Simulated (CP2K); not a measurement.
**CH4FIOSi (SMILES FC(I)O[SiH3]): GFN0-xTB**

What is the energy change on altering one bond length of CH4FIOSi at GFN0-xTB? 

The results are computed with CP2K 2026.2.

3 further runs of the same task are left out: 3 set aside as unsound or not needed.

### 1 The structure to begin with

CH4FIOSi: 9 atoms, total charge 0, spin state singlet. SMILES: `FC(I)O[SiH3]`. Geometry: relaxed at GFN2-xTB. This is one conformer, not always the lowest.

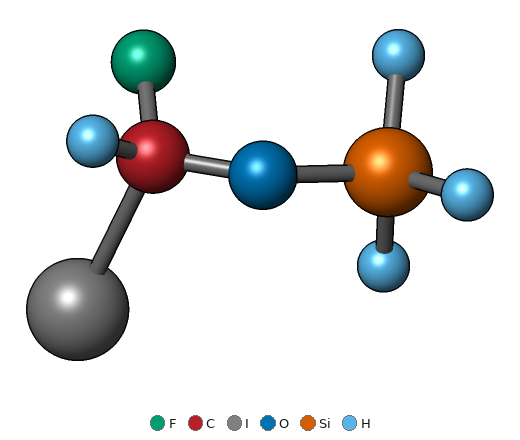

The structure, seen from a chosen angle (fluorine teal, carbon red, iodine grey, oxygen blue, silicon orange, hydrogen blue).

### 2 Energy and forces at GFN0-xTB

File molecule.xyz:

```xyz
9

F      1.355010     0.212870     1.284000
C      1.227400     0.412920    -0.053710
I      2.109340    -1.353140    -1.025490
O     -0.021090     0.623240    -0.416420
Si    -1.399290    -0.166200     0.066890
H      1.878560     1.250250    -0.325220
H     -1.319170    -1.562840    -0.354250
H     -2.325370     0.651940    -0.694480
H     -1.505380    -0.069040     1.518690
```

File calc.inp:

```
&GLOBAL
    PROJECT_NAME calc
    RUN_TYPE ENERGY_FORCE
    PRINT_LEVEL MEDIUM
&END

&FORCE_EVAL
    METHOD Quickstep
    &DFT
        &QS
            METHOD XTB
            EPS_DEFAULT 1.0E-10
            &XTB
                GFN_TYPE 0
                CHECK_ATOMIC_CHARGES F
            &END
        &END
        &POISSON
            PERIODIC NONE
            POISSON_SOLVER ANALYTIC
        &END
        &SCF
            SCF_GUESS ATOMIC
            EPS_SCF 1.0E-06
            MAX_SCF 150
            ADDED_MOS 2
            &DIAGONALIZATION
                ALGORITHM STANDARD
            &END
            &MIXING
                METHOD DIRECT_P_MIXING
                ALPHA 0.4
            &END
        &END
        &PRINT
            &MOMENTS
                PERIODIC F
                REFERENCE COM
                MAX_MOMENT 1
            &END
            &MO ON
                ENERGIES T
                OCCUPATION_NUMBERS T
                NDIGITS 6
                &EACH
                    QS_SCF 0
                &END
                ADD_LAST NUMERIC
            &END
            &HIRSHFELD OFF
            &END
        &END
    &END
    &SUBSYS
        &CELL
            ABC 12.4 10.8 10.5
            PERIODIC NONE
        &END
        &TOPOLOGY
            COORD_FILE_NAME molecule.xyz
            COORD_FILE_FORMAT XYZ
            &CENTER_COORDINATES
            &END
        &END
    &END
    &PRINT
        &FORCES ON
        &END
    &END
&END
```

Started as:

```
$ OMP_NUM_THREADS=1 cp2k.psmp -i calc.inp > calc.out 2>&1
```

The program printed, shortened:

```text
CP2K| version string:                                       CP2K version 2026.2
[...]
 GLOBAL| Method name                                                        CP2K
[...]
 GLOBAL| Run type                                                   ENERGY_FORCE
[...]
                             - Atoms:                                          9
[...]
                             - Spherical basis functions:                     38
[...]
 Number of electrons:                                                         32
[...]
 TB_DIPOLE| Moment [Debye]         -2.84648868       2.91252474       0.61150538
 TB_DIPOLE| Derivative [a.u.]       0.00000000       0.00000000       0.00000000
[...]
 ENERGY| Total FORCE_EVAL ( QS ) energy [hartree]            -16.825900022272688
 FORCES| Atomic forces [hartree/bohr]
 FORCES|   Atom     x               y               z               |f|
 FORCES|      1 -8.61802004E-04 -3.08462854E-04  5.77960580E-03   5.85164039E-03
 FORCES|      2  3.37761499E-03  1.27625081E-02  3.33960248E-04   1.32061132E-02
 FORCES|      3  1.38950006E-02 -1.98261862E-02 -8.77102445E-03   2.57503315E-02
 FORCES|      4 -3.12715946E-02 -2.81377371E-04  6.67486660E-03   3.19772677E-02
 FORCES|      5  2.58758946E-02  1.04603554E-02 -6.20763648E-03   2.85922316E-02
 FORCES|      6  4.89268460E-04 -1.38102961E-03  1.50308521E-03   2.09902157E-03
 FORCES|      7 -2.95199856E-03  1.81579564E-03  8.94165166E-04   3.57923744E-03
 FORCES|      8 -5.25172003E-03 -2.39364846E-03  1.83481431E-03   6.05612580E-03
 FORCES|      9 -3.30066347E-03 -8.47954621E-04 -2.04183640E-03   3.97271975E-03
 FORCES| Sum    -7.41594286E-17 -1.20346441E-16 -2.59341160E-16
 FORCES| Total atomic force                                       2.95365407E-16
[...]
```

Run time: 0.91 s. Hardware: 1 thread of Intel Xeon 6975P-C (Granite Rapids), shared host; peak memory 0.19 GiB.

### 3 The distorted shape, same level

File molecule.xyz:

```xyz
9

F      1.266810     0.389488     1.381184
C      1.139200     0.589538     0.043474
I      2.109340    -1.353140    -1.025490
O     -0.109290     0.799858    -0.319236
Si    -1.487490     0.010418     0.164074
H      1.790360     1.426868    -0.228036
H     -1.407370    -1.386222    -0.257066
H     -2.413570     0.828558    -0.597296
H     -1.593580     0.107578     1.615874
```

File qs.inp:

```
&global
  project qs
  run_type ENERGY_FORCE
  print_level MEDIUM
&end global

&force_eval
  method QS
  &dft
    &qs
      method XTB
      eps_default 1.0E-10
      &xtb
        gfn_type 0
        check_atomic_charges F
      &end xtb
    &end qs
    &poisson
      periodic NONE
      poisson_solver ANALYTIC
    &end poisson
    &scf
      scf_guess ATOMIC
      eps_scf 1.0E-06
      max_scf 150
      added_mos 2
      &diagonalization
        algorithm STANDARD
      &end diagonalization
      &mixing
        method DIRECT_P_MIXING
        alpha 0.4
      &end mixing
    &end scf
    &print
      &moments
        periodic F
        reference COM
        max_moment 1
      &end moments
      &mo ON
        energies T
        occupation_numbers T
        ndigits 6
        &each
          qs_scf 0
        &end each
        add_last NUMERIC
      &end mo
      &hirshfeld OFF
      &end hirshfeld
    &end print
  &end dft
  &subsys
    &cell
      abc 12.5 10.8 10.6
      periodic NONE
    &end cell
    &topology
      coord_file_name molecule.xyz
      coord_file_format XYZ
      &center_coordinates
      &end center_coordinates
    &end topology
  &end subsys
  &print
    &forces ON
    &end forces
  &end print
&end force_eval
```

Started as:

```
$ OMP_NUM_THREADS=1 cp2k.psmp qs.inp > qs.out
```

The program printed, shortened:

```text
CP2K| version string:                                       CP2K version 2026.2
[...]
 GLOBAL| Method name                                                        CP2K
[...]
 GLOBAL| Run type                                                   ENERGY_FORCE
[...]
                             - Atoms:                                          9
[...]
                             - Spherical basis functions:                     38
[...]
 Number of electrons:                                                         32
[...]
 TB_DIPOLE| Moment [Debye]         -4.22258726       4.56706551       1.62041671
 TB_DIPOLE| Derivative [a.u.]       0.00000000       0.00000000       0.00000000
[...]
 ENERGY| Total FORCE_EVAL ( QS ) energy [hartree]            -16.827977905056581
 FORCES| Atomic forces [hartree/bohr]
 FORCES|   Atom     x               y               z               |f|
 FORCES|      1  1.18202957E-03 -5.62712455E-03 -1.70042317E-02   1.79500869E-02
 FORCES|      2 -1.70528409E-02  1.70675162E-02  1.32591879E-02   2.75300846E-02
 FORCES|      3 -2.14236416E-03  6.36518774E-03  5.31060932E-03   8.56200389E-03
 FORCES|      4  1.27218168E-03 -1.60094172E-02  6.26320149E-03   1.72379691E-02
 FORCES|      5  2.38554851E-02  9.36153958E-03 -5.34139919E-03   2.61773402E-02
 FORCES|      6  3.82847718E-03 -1.02494004E-02 -3.05238084E-03   1.13588940E-02
 FORCES|      7 -2.54003030E-03  2.15887485E-03  7.38855377E-04   3.41444019E-03
 FORCES|      8 -5.14739474E-03 -2.28754348E-03  1.96181148E-03   5.96466529E-03
 FORCES|      9 -3.25554348E-03 -7.79632727E-04 -2.13565385E-03   3.97081955E-03
 FORCES| Sum    -1.83880688E-16  8.46761897E-17 -1.08853898E-16
 FORCES| Total atomic force                                       2.29850682E-16
[...]
```

Wall time 0.93 s (1 thread of Intel Xeon 6975P-C (Granite Rapids), shared host); peak memory 0.19 GiB.

### 4 Results

At GFN0-xTB:

```
                                                         quantity         value
                                        first shape: total energy  -16.82590 Eh
           first shape: dipole moment (from atomic charges alone)        4.12 D
                                         first shape: HOMO energy     -11.23 eV
                                         first shape: LUMO energy      -7.11 eV
                                       first shape: HOMO–LUMO gap       4.12 eV
                                   first shape: dispersion energy  -7.66 kJ/mol
                            first shape: largest force on an atom    1.644 eV/Å
                                    distorted shape: total energy  -16.82798 Eh
       distorted shape: dipole moment (from atomic charges alone)        6.43 D
                                     distorted shape: HOMO energy     -11.36 eV
                                     distorted shape: LUMO energy      -7.93 eV
                                   distorted shape: HOMO–LUMO gap       3.43 eV
                               distorted shape: dispersion energy  -7.57 kJ/mol
                        distorted shape: largest force on an atom    1.416 eV/Å
energy change with the C2–I3 bond stretched from 2.200 to 2.420 Å     -0.057 eV
```

What this shows: With the C2–I3 bond stretched from 2.200 to 2.420 Å the energy falls by 0.06 eV (1.3 kcal/mol). The first shape isn't relaxed at this level, so the change isn't measured from a minimum. The largest force (first shape) is 1.64 eV/Å: the shape isn't a stationary point for this species at this level. The dipole (first shape) comes from point charges on the atoms alone, without atomic dipoles, so it is partial. The dipole (distorted shape) comes from point charges on the atoms alone, without atomic dipoles, so it is partial.
